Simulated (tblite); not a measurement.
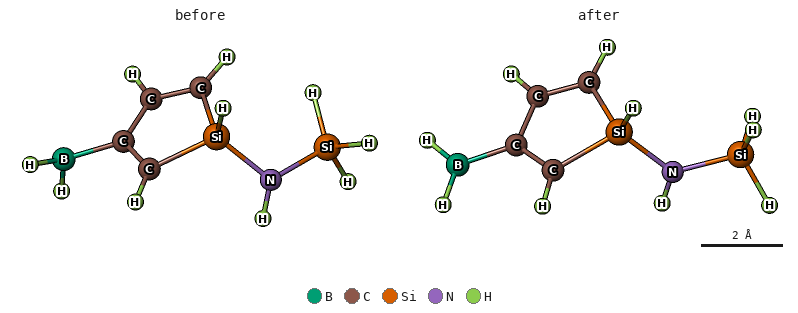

The structure of C4H10BNSi2 before (left) and after (right) a relaxation, at one scale.

A ball-and-stick model, seen at a tilt.

Level of theory: GFN2-xTB geometry optimisation, gas phase (tblite 0.8.0). 

**Summarise the run.**

The atom that moves furthest after the best rigid fit is an H atom (1.56 Å). Largest moves by element: H 1.56 Å, Si 0.48 Å, N 0.47 Å, C 0.33 Å, B 0.29 Å. Among the contacts that change: C–C 1.399 → 1.474 Å, B–C 1.589 → 1.543 Å, C–H 1.128 → 1.082 Å, N–Si 1.778 → 1.733 Å. Bond angles that change, for instance: Si–N–Si 114.4° → 127.6°, C–C–H 129.0° → 121.1°, C–B–H 114.0° → 120.8°. Among other motions, torsion angles change about N–Si by about 50°, N–Si by about 30°. The energy falls by 0.817 eV in 223 geometry steps. The run took 3.3 s on 1 thread of Arm Neoverse N1, on a shared host.
